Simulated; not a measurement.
**Run report: InH3Cl2O, molecular dynamics (part 1 of 3)**

The run: molecular dynamics of InH3Cl2O. Method and program: RKS PBE/def2-SVP.

It belongs to a series of runs on one base structure; here: dynamics from the highest image of the converged band. Figures and captions count atoms from 1; the log counts them from 0 in places.

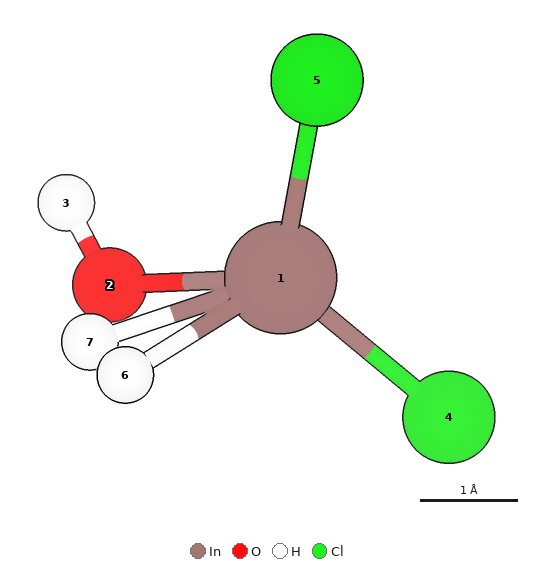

The starting structure (ball-and-stick view, seen at a tilt; atoms are numbered from 1 in the order of the input). Sticks mark near contacts. Bond lengths as drawn: Cl–In 2.35 to 2.36 Å, H–In 2.08 to 2.09 Å, H–O 0.98 Å and In–O 2.14 Å.

## Key numbers

```csv
quantity,value
outcome,finished
mean temperature over the second half,1103 K
trajectory,"200 steps, 100 fs"
ensemble,nve
temperature in the input,100.0 K
time step,0.5 fs
potential energy (last step),−32295.3456 eV
mean-field energy (last step),−32295.3456 eV
largest force (length of the vector) (last step),4.525 eV/Å
hardware,"2 threads of Arm Neoverse V1, 24 GiB of memory available, shared host"
wall time,5 min (CPU time 9.6 min)
peak memory,0.15 GiB
```

So short a trajectory is not equilibrated.

## The input
```yaml
crystal:
  periodic: [false, false, false]
  atoms:
    - { symbol: In, position_ang: [0.080092, 0.224212, -0.066619] }
    - { symbol: O, position_ang: [0.091323, 0.051675, 2.069906] }
    - { symbol: H, position_ang: [-0.733942, -0.264102, 2.49392] }
    - { symbol: Cl, position_ang: [2.055938, -0.391654, -1.175993] }
    - { symbol: Cl, position_ang: [-2.043272, 0.063207, -1.072741] }
    - { symbol: H, position_ang: [0.270988, 2.022214, 0.966077] }
    - { symbol: H, position_ang: [0.145572, 1.378248, 1.669249] }
basis:
  gaussian: { orbitals: def2-SVP }
hamiltonian:
  xc: pbe
md:
  timestep: 0.5
  n_steps: 200
  ensemble: nve
  temperature: 100.0
  initial_velocities: maxwell_boltzmann
  seed: 3217
```

Command:
```bash
dft run input.yaml --threads 2 --pin off --max-ram 3072MiB --backend cpu --events-out ev --progress --plain --runs-dir out
```

## Output
```
Engine: dft, aarch64-unknown-linux-gnu
Functional definition: PBE
  parameter kappa = 0.804
  parameter beta = 0.06672455060314922
  exchange = pbe_x(kappa = kappa, mu = beta*pi^2/3)
  correlation = pbe_c(beta = beta)
1023 factors; their error is unknown
mean field evaluation 1: about -32287.6239 eV, gradient 5.9e1 eV
mean field evaluation 2: about -32177.2520 eV, gradient 1.8e2 eV
mean field evaluation 4: about -32293.4713 eV, gradient 2.0e1 eV
mean field evaluation 8: about -32294.6615 eV, gradient 2.2e-1 eV
mean field evaluation 16: about -32294.6247 eV, gradient 3.2e-4 eV
mean field -32294.62473657 eV, -1186.8055689862 hartree, gradient 3.8e-5 eV, S^2 0.000000; 0 other end points of the search recorded, 0 dependent functions left out
the calculation of the forces begins
reference -32294.62478550 eV, -1186.8055707840 hartree; 33, 33 occupied and 58, 58 virtual orbitals, 1023 factors
md step     0: t =     0.00 fs  T =   100.0 K  F+E_penalty+E_count = -32294.62473657 eV  E_kin = 0.064630 eV  conserved = -32294.56010657 eV  (28 SCF iters)
these checks for a lower state are left out or cut short: starts, cluster_reference, orbital_swaps, neighbouring_geometries, increment
1023 factors; their error is unknown
mean field -32294.62344886 eV, -1186.8055216636 hartree, gradient 8.5e-6 eV, S^2 0.000000; 0 other end points of the search recorded, 0 dependent functions left out
the calculation of the forces begins
reference -32294.62349777 eV, -1186.8055234611 hartree; 33, 33 occupied and 58, 58 virtual orbitals, 1023 factors
md step     1: t =     0.50 fs  T =    98.0 K  F+E_penalty+E_count = -32294.62344886 eV  E_kin = 0.063363 eV  conserved = -32294.56008597 eV  (31 SCF iters)
[... from here on the SCF iterations and repeated set-up lines of each step are left out, up to the last step ...]
md step     2: t =     1.00 fs  T =    92.6 K  F+E_penalty+E_count = -32294.61986296 eV  E_kin = 0.059827 eV  conserved = -32294.56003645 eV  (30 SCF iters)
md step     3: t =     1.50 fs  T =    84.7 K  F+E_penalty+E_count = -32294.61474677 eV  E_kin = 0.054772 eV  conserved = -32294.55997473 eV  (30 SCF iters)
md step     4: t =     2.00 fs  T =    76.0 K  F+E_penalty+E_count = -32294.60906677 eV  E_kin = 0.049149 eV  conserved = -32294.55991798 eV  (30 SCF iters)
md step     5: t =     2.50 fs  T =    67.8 K  F+E_penalty+E_count = -32294.60371060 eV  E_kin = 0.043831 eV  conserved = -32294.55987996 eV  (29 SCF iters)
md step     6: t =     3.00 fs  T =    61.0 K  F+E_penalty+E_count = -32294.59927551 eV  E_kin = 0.039409 eV  conserved = -32294.55986623 eV  (30 SCF iters)
md step     7: t =     3.50 fs  T =    55.9 K  F+E_penalty+E_count = -32294.59598400 eV  E_kin = 0.036111 eV  conserved = -32294.55987273 eV  (30 SCF iters)
md step     8: t =     4.00 fs  T =    52.4 K  F+E_penalty+E_count = -32294.59374460 eV  E_kin = 0.033856 eV  conserved = -32294.55988817 eV  (30 SCF iters)
md step     9: t =     4.50 fs  T =    50.2 K  F+E_penalty+E_count = -32294.59232861 eV  E_kin = 0.032430 eV  conserved = -32294.55989824 eV  (30 SCF iters)
md step    10: t =     5.00 fs  T =    49.0 K  F+E_penalty+E_count = -32294.59159148 eV  E_kin = 0.031699 eV  conserved = -32294.55989213 eV  (30 SCF iters)
md step    11: t =     5.50 fs  T =    49.2 K  F+E_penalty+E_count = -32294.59163550 eV  E_kin = 0.031767 eV  conserved = -32294.55986887 eV  (31 SCF iters)
md step    12: t =     6.00 fs  T =    51.0 K  F+E_penalty+E_count = -32294.59281905 eV  E_kin = 0.032980 eV  conserved = -32294.55983936 eV  (31 SCF iters)
md step    13: t =     6.50 fs  T =    55.3 K  F+E_penalty+E_count = -32294.59558581 eV  E_kin = 0.035765 eV  conserved = -32294.55982120 eV  (31 SCF iters)
md step    14: t =     7.00 fs  T =    62.5 K  F+E_penalty+E_count = -32294.60019500 eV  E_kin = 0.040367 eV  conserved = -32294.55982828 eV  (31 SCF iters)
md step    15: t =     7.50 fs  T =    72.2 K  F+E_penalty+E_count = -32294.60651226 eV  E_kin = 0.046651 eV  conserved = -32294.55986123 eV  (31 SCF iters)
md step    16: t =     8.00 fs  T =    83.7 K  F+E_penalty+E_count = -32294.61400251 eV  E_kin = 0.054097 eV  conserved = -32294.55990600 eV  (31 SCF iters)
md step    17: t =     8.50 fs  T =    95.9 K  F+E_penalty+E_count = -32294.62194578 eV  E_kin = 0.062004 eV  conserved = -32294.55994158 eV  (31 SCF iters)
md step    18: t =     9.00 fs  T =   108.0 K  F+E_penalty+E_count = -32294.62976146 eV  E_kin = 0.069810 eV  conserved = -32294.55995105 eV  (29 SCF iters)
md step    19: t =     9.50 fs  T =   119.7 K  F+E_penalty+E_count = -32294.63727391 eV  E_kin = 0.077345 eV  conserved = -32294.55992884 eV  (31 SCF iters)
md step    20: t =    10.00 fs  T =   131.4 K  F+E_penalty+E_count = -32294.64480623 eV  E_kin = 0.084925 eV  conserved = -32294.55988109 eV  (30 SCF iters)
md step    21: t =    10.50 fs  T =   144.3 K  F+E_penalty+E_count = -32294.65309154 eV  E_kin = 0.093271 eV  conserved = -32294.55982082 eV  (30 SCF iters)
md step    22: t =    11.00 fs  T =   159.8 K  F+E_penalty+E_count = -32294.66307186 eV  E_kin = 0.103308 eV  conserved = -32294.55976406 eV  (30 SCF iters)
md step    23: t =    11.50 fs  T =   179.4 K  F+E_penalty+E_count = -32294.67566795 eV  E_kin = 0.115945 eV  conserved = -32294.55972255 eV  (30 SCF iters)
md step    24: t =    12.00 fs  T =   204.1 K  F+E_penalty+E_count = -32294.69159788 eV  E_kin = 0.131893 eV  conserved = -32294.55970505 eV  (30 SCF iters)
md step    25: t =    12.50 fs  T =   234.5 K  F+E_penalty+E_count = -32294.71125873 eV  E_kin = 0.151540 eV  conserved = -32294.55971843 eV  (30 SCF iters)
md step    26: t =    13.00 fs  T =   270.6 K  F+E_penalty+E_count = -32294.73465079 eV  E_kin = 0.174878 eV  conserved = -32294.55977234 eV  (30 SCF iters)
md step    27: t =    13.50 fs  T =   311.6 K  F+E_penalty+E_count = -32294.76127820 eV  E_kin = 0.201394 eV  conserved = -32294.55988451 eV  (30 SCF iters)
md step    28: t =    14.00 fs  T =   355.7 K  F+E_penalty+E_count = -32294.78995006 eV  E_kin = 0.229868 eV  conserved = -32294.56008207 eV  (30 SCF iters)
md step    29: t =    14.50 fs  T =   399.3 K  F+E_penalty+E_count = -32294.81847273 eV  E_kin = 0.258086 eV  conserved = -32294.56038699 eV  (29 SCF iters)
md step    30: t =    15.00 fs  T =   437.4 K  F+E_penalty+E_count = -32294.84345757 eV  E_kin = 0.282685 eV  conserved = -32294.56077239 eV  (30 SCF iters)
md step    31: t =    15.50 fs  T =   463.8 K  F+E_penalty+E_count = -32294.86087839 eV  E_kin = 0.299784 eV  conserved = -32294.56109451 eV  (29 SCF iters)
md step    32: t =    16.00 fs  T =   475.3 K  F+E_penalty+E_count = -32294.86826592 eV  E_kin = 0.307193 eV  conserved = -32294.56107337 eV  (29 SCF iters)
md step    33: t =    16.50 fs  T =   476.7 K  F+E_penalty+E_count = -32294.86858469 eV  E_kin = 0.308122 eV  conserved = -32294.56046293 eV  (28 SCF iters)
md step    34: t =    17.00 fs  T =   485.3 K  F+E_penalty+E_count = -32294.87310870 eV  E_kin = 0.313667 eV  conserved = -32294.55944154 eV  (29 SCF iters)
md step    35: t =    17.50 fs  T =   524.8 K  F+E_penalty+E_count = -32294.89799306 eV  E_kin = 0.339204 eV  conserved = -32294.55878906 eV  (29 SCF iters)
md step    36: t =    18.00 fs  T =   609.0 K  F+E_penalty+E_count = -32294.95285751 eV  E_kin = 0.393587 eV  conserved = -32294.55927010 eV  (29 SCF iters)
md step    37: t =    18.50 fs  T =   726.5 K  F+E_penalty+E_count = -32295.03029128 eV  E_kin = 0.469556 eV  conserved = -32294.56073561 eV  (29 SCF iters)
md step    38: t =    19.00 fs  T =   844.8 K  F+E_penalty+E_count = -32295.10822374 eV  E_kin = 0.545997 eV  conserved = -32294.56222696 eV  (27 SCF iters)
md step    39: t =    19.50 fs  T =   929.4 K  F+E_penalty+E_count = -32295.16364627 eV  E_kin = 0.600698 eV  conserved = -32294.56294867 eV  (27 SCF iters)
md step    40: t =    20.00 fs  T =   962.0 K  F+E_penalty+E_count = -32295.18452865 eV  E_kin = 0.621739 eV  conserved = -32294.56278999 eV  (28 SCF iters)
md step    41: t =    20.50 fs  T =   944.0 K  F+E_penalty+E_count = -32295.17217961 eV  E_kin = 0.610100 eV  conserved = -32294.56207939 eV  (28 SCF iters)
md step    42: t =    21.00 fs  T =   890.7 K  F+E_penalty+E_count = -32295.13683164 eV  E_kin = 0.575640 eV  conserved = -32294.56119136 eV  (28 SCF iters)
md step    43: t =    21.50 fs  T =   822.6 K  F+E_penalty+E_count = -32295.09204375 eV  E_kin = 0.531677 eV  conserved = -32294.56036668 eV  (28 SCF iters)
md step    44: t =    22.00 fs  T =   759.8 K  F+E_penalty+E_count = -32295.05079967 eV  E_kin = 0.491080 eV  conserved = -32294.55971951 eV  (28 SCF iters)
md step    45: t =    22.50 fs  T =   718.2 K  F+E_penalty+E_count = -32295.02347918 eV  E_kin = 0.464181 eV  conserved = -32294.55929830 eV  (27 SCF iters)
md step    46: t =    23.00 fs  T =   708.3 K  F+E_penalty+E_count = -32295.01690172 eV  E_kin = 0.457765 eV  conserved = -32294.55913692 eV  (27 SCF iters)
md step    47: t =    23.50 fs  T =   734.0 K  F+E_penalty+E_count = -32295.03368177 eV  E_kin = 0.474397 eV  conserved = -32294.55928486 eV  (27 SCF iters)
md step    48: t =    24.00 fs  T =   791.7 K  F+E_penalty+E_count = -32295.07148252 eV  E_kin = 0.511681 eV  conserved = -32294.55980188 eV  (28 SCF iters)
md step    49: t =    24.50 fs  T =   868.9 K  F+E_penalty+E_count = -32295.12227883 eV  E_kin = 0.561574 eV  conserved = -32294.56070473 eV  (27 SCF iters)
md step    50: t =    25.00 fs  T =   944.8 K  F+E_penalty+E_count = -32295.17248358 eV  E_kin = 0.610635 eV  conserved = -32294.56184903 eV  (27 SCF iters)
md step    51: t =    25.50 fs  T =   994.8 K  F+E_penalty+E_count = -32295.20570856 eV  E_kin = 0.642934 eV  conserved = -32294.56277418 eV  (26 SCF iters)
md step    52: t =    26.00 fs  T =  1001.8 K  F+E_penalty+E_count = -32295.21015942 eV  E_kin = 0.647444 eV  conserved = -32294.56271544 eV  (27 SCF iters)
md step    53: t =    26.50 fs  T =   972.5 K  F+E_penalty+E_count = -32295.18969830 eV  E_kin = 0.628524 eV  conserved = -32294.56117448 eV  (27 SCF iters)
md step    54: t =    27.00 fs  T =   944.8 K  F+E_penalty+E_count = -32295.16957405 eV  E_kin = 0.610608 eV  conserved = -32294.55896582 eV  (27 SCF iters)
md step    55: t =    27.50 fs  T =   966.7 K  F+E_penalty+E_count = -32295.18292681 eV  E_kin = 0.624770 eV  conserved = -32294.55815708 eV  (27 SCF iters)
md step    56: t =    28.00 fs  T =  1054.4 K  F+E_penalty+E_count = -32295.24124610 eV  E_kin = 0.681453 eV  conserved = -32294.55979315 eV  (27 SCF iters)
md step    57: t =    28.50 fs  T =  1172.4 K  F+E_penalty+E_count = -32295.32016344 eV  E_kin = 0.757745 eV  conserved = -32294.56241816 eV  (28 SCF iters)
md step    58: t =    29.00 fs  T =  1262.1 K  F+E_penalty+E_count = -32295.37967762 eV  E_kin = 0.815710 eV  conserved = -32294.56396724 eV  (27 SCF iters)
md step    59: t =    29.50 fs  T =  1284.6 K  F+E_penalty+E_count = -32295.39406067 eV  E_kin = 0.830216 eV  conserved = -32294.56384465 eV  (27 SCF iters)
md step    60: t =    30.00 fs  T =  1237.2 K  F+E_penalty+E_count = -32295.36231277 eV  E_kin = 0.799624 eV  conserved = -32294.56268836 eV  (27 SCF iters)
md step    61: t =    30.50 fs  T =  1143.2 K  F+E_penalty+E_count = -32295.30016635 eV  E_kin = 0.738873 eV  conserved = -32294.56129293 eV  (27 SCF iters)
md step    62: t =    31.00 fs  T =  1033.9 K  F+E_penalty+E_count = -32295.22832505 eV  E_kin = 0.668207 eV  conserved = -32294.56011807 eV  (27 SCF iters)
md step    63: t =    31.50 fs  T =   937.1 K  F+E_penalty+E_count = -32295.16494350 eV  E_kin = 0.605622 eV  conserved = -32294.55932156 eV  (27 SCF iters)
md step    64: t =    32.00 fs  T =   872.2 K  F+E_penalty+E_count = -32295.12261007 eV  E_kin = 0.563686 eV  conserved = -32294.55892359 eV  (28 SCF iters)
md step    65: t =    32.50 fs  T =   849.0 K  F+E_penalty+E_count = -32295.10763170 eV  E_kin = 0.548707 eV  conserved = -32294.55892519 eV  (29 SCF iters)
md step    66: t =    33.00 fs  T =   867.2 K  F+E_penalty+E_count = -32295.11984964 eV  E_kin = 0.560494 eV  conserved = -32294.55935598 eV  (27 SCF iters)
md step    67: t =    33.50 fs  T =   916.0 K  F+E_penalty+E_count = -32295.15226168 eV  E_kin = 0.592009 eV  conserved = -32294.56025234 eV  (27 SCF iters)
md step    68: t =    34.00 fs  T =   973.6 K  F+E_penalty+E_count = -32295.19082014 eV  E_kin = 0.629270 eV  conserved = -32294.56155062 eV  (27 SCF iters)
md step    69: t =    34.50 fs  T =  1010.6 K  F+E_penalty+E_count = -32295.21606142 eV  E_kin = 0.653175 eV  conserved = -32294.56288671 eV  (27 SCF iters)
md step    70: t =    35.00 fs  T =   999.5 K  F+E_penalty+E_count = -32295.20942126 eV  E_kin = 0.645993 eV  conserved = -32294.56342788 eV  (27 SCF iters)
md step    71: t =    35.50 fs  T =   934.2 K  F+E_penalty+E_count = -32295.16597628 eV  E_kin = 0.603781 eV  conserved = -32294.56219550 eV  (27 SCF iters)
md step    72: t =    36.00 fs  T =   848.3 K  F+E_penalty+E_count = -32295.10756496 eV  E_kin = 0.548229 eV  conserved = -32294.55933587 eV  (27 SCF iters)
md step    73: t =    36.50 fs  T =   806.1 K  F+E_penalty+E_count = -32295.07807438 eV  E_kin = 0.520958 eV  conserved = -32294.55711632 eV  (27 SCF iters)
md step    74: t =    37.00 fs  T =   854.2 K  F+E_penalty+E_count = -32295.10995161 eV  E_kin = 0.552040 eV  conserved = -32294.55791194 eV  (27 SCF iters)
md step    75: t =    37.50 fs  T =   975.7 K  F+E_penalty+E_count = -32295.19153168 eV  E_kin = 0.630568 eV  conserved = -32294.56096374 eV  (27 SCF iters)
md step    76: t =    38.00 fs  T =  1104.7 K  F+E_penalty+E_count = -32295.27742324 eV  E_kin = 0.713960 eV  conserved = -32294.56346335 eV  (27 SCF iters)
md step    77: t =    38.50 fs  T =  1182.1 K  F+E_penalty+E_count = -32295.32800455 eV  E_kin = 0.764016 eV  conserved = -32294.56398807 eV  (26 SCF iters)
md step    78: t =    39.00 fs  T =  1189.6 K  F+E_penalty+E_count = -32295.33192470 eV  E_kin = 0.768871 eV  conserved = -32294.56305410 eV  (27 SCF iters)
md step    79: t =    39.50 fs  T =  1143.6 K  F+E_penalty+E_count = -32295.30081152 eV  E_kin = 0.739131 eV  conserved = -32294.56168038 eV  (26 SCF iters)
md step    80: t =    40.00 fs  T =  1074.1 K  F+E_penalty+E_count = -32295.25467931 eV  E_kin = 0.694174 eV  conserved = -32294.56050500 eV  (27 SCF iters)
md step    81: t =    40.50 fs  T =  1008.8 K  F+E_penalty+E_count = -32295.21170310 eV  E_kin = 0.651958 eV  conserved = -32294.55974492 eV  (27 SCF iters)
md step    82: t =    41.00 fs  T =   966.7 K  F+E_penalty+E_count = -32295.18415228 eV  E_kin = 0.624746 eV  conserved = -32294.55940587 eV  (27 SCF iters)
md step    83: t =    41.50 fs  T =   956.7 K  F+E_penalty+E_count = -32295.17775894 eV  E_kin = 0.618309 eV  conserved = -32294.55944993 eV  (26 SCF iters)
md step    84: t =    42.00 fs  T =   978.2 K  F+E_penalty+E_count = -32295.19206157 eV  E_kin = 0.632197 eV  conserved = -32294.55986415 eV  (26 SCF iters)
md step    85: t =    42.50 fs  T =  1021.1 K  F+E_penalty+E_count = -32295.22061296 eV  E_kin = 0.659954 eV  conserved = -32294.56065872 eV  (26 SCF iters)
md step    86: t =    43.00 fs  T =  1066.6 K  F+E_penalty+E_count = -32295.25110606 eV  E_kin = 0.689318 eV  conserved = -32294.56178818 eV  (26 SCF iters)
md step    87: t =    43.50 fs  T =  1088.7 K  F+E_penalty+E_count = -32295.26663677 eV  E_kin = 0.703649 eV  conserved = -32294.56298815 eV  (26 SCF iters)
md step    88: t =    44.00 fs  T =  1062.8 K  F+E_penalty+E_count = -32295.25048078 eV  E_kin = 0.686882 eV  conserved = -32294.56359909 eV  (26 SCF iters)
md step    89: t =    44.50 fs  T =   980.7 K  F+E_penalty+E_count = -32295.19651058 eV  E_kin = 0.633810 eV  conserved = -32294.56270016 eV  (26 SCF iters)
md step    90: t =    45.00 fs  T =   869.7 K  F+E_penalty+E_count = -32295.12211468 eV  E_kin = 0.562064 eV  conserved = -32294.56005103 eV  (26 SCF iters)
md step    91: t =    45.50 fs  T =   792.3 K  F+E_penalty+E_count = -32295.06937502 eV  E_kin = 0.512066 eV  conserved = -32294.55730861 eV  (26 SCF iters)
md step    92: t =    46.00 fs  T =   808.1 K  F+E_penalty+E_count = -32295.07934897 eV  E_kin = 0.522270 eV  conserved = -32294.55707918 eV  (27 SCF iters)
md step    93: t =    46.50 fs  T =   921.5 K  F+E_penalty+E_count = -32295.15529024 eV  E_kin = 0.595595 eV  conserved = -32294.55969514 eV  (28 SCF iters)
md step    94: t =    47.00 fs  T =  1075.9 K  F+E_penalty+E_count = -32295.25808025 eV  E_kin = 0.695357 eV  conserved = -32294.56272293 eV  (28 SCF iters)
md step    95: t =    47.50 fs  T =  1200.9 K  F+E_penalty+E_count = -32295.34024867 eV  E_kin = 0.776155 eV  conserved = -32294.56409381 eV  (27 SCF iters)
md step    96: t =    48.00 fs  T =  1258.6 K  F+E_penalty+E_count = -32295.37717432 eV  E_kin = 0.813459 eV  conserved = -32294.56371483 eV  (27 SCF iters)
md step    97: t =    48.50 fs  T =  1251.0 K  F+E_penalty+E_count = -32295.37097900 eV  E_kin = 0.808498 eV  conserved = -32294.56248114 eV  (27 SCF iters)
md step    98: t =    49.00 fs  T =  1202.6 K  F+E_penalty+E_count = -32295.33842799 eV  E_kin = 0.777264 eV  conserved = -32294.56116387 eV  (26 SCF iters)
md step    99: t =    49.50 fs  T =  1143.3 K  F+E_penalty+E_count = -32295.29904126 eV  E_kin = 0.738907 eV  conserved = -32294.56013391 eV  (26 SCF iters)
md step   100: t =    50.00 fs  T =  1097.3 K  F+E_penalty+E_count = -32295.26870004 eV  E_kin = 0.709199 eV  conserved = -32294.55950112 eV  (26 SCF iters)
md step   101: t =    50.50 fs  T =  1080.0 K  F+E_penalty+E_count = -32295.25732228 eV  E_kin = 0.698034 eV  conserved = -32294.55928848 eV  (26 SCF iters)
md step   102: t =    51.00 fs  T =  1096.5 K  F+E_penalty+E_count = -32295.26816541 eV  E_kin = 0.708644 eV  conserved = -32294.55952112 eV  (26 SCF iters)
```
